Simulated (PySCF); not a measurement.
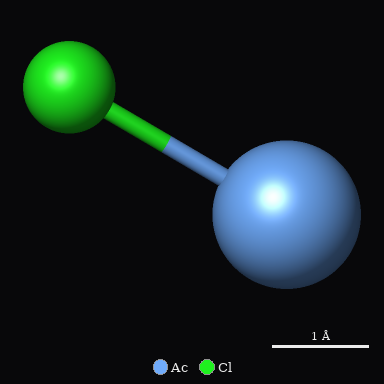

A diatomic species, drawn at its SCS-MP2/ANO-RCC-VDZP bond length. Charge 0, singlet. Program: PySCF 2.14.0; spin-free X2C-1e, Gaussian nucleus.

Give the equilibrium distance, the harmonic wavenumber and the dissociation energy to ground-configuration atoms with CCSD/ANO-RCC-VDZP; HF/ANO-RCC-VDZP; MN15/ANO-RCC-VDZP; SCS-MP2/ANO-RCC-VDZP; revPBE/ANO-RCC-VDZP.

The species is AcCl.

```csv
level,r_e (Å),ω_e (cm⁻¹),D_e (eV)
CCSD/ANO-RCC-VDZP,2.665,300,5.14
HF/ANO-RCC-VDZP,2.714,284,4.35
MN15/ANO-RCC-VDZP,2.623,307,5.55
SCS-MP2/ANO-RCC-VDZP,2.659,301,5.40
revPBE/ANO-RCC-VDZP,2.648,295,5.08
```

The run warned: spin symmetry breaks on the stretched side.
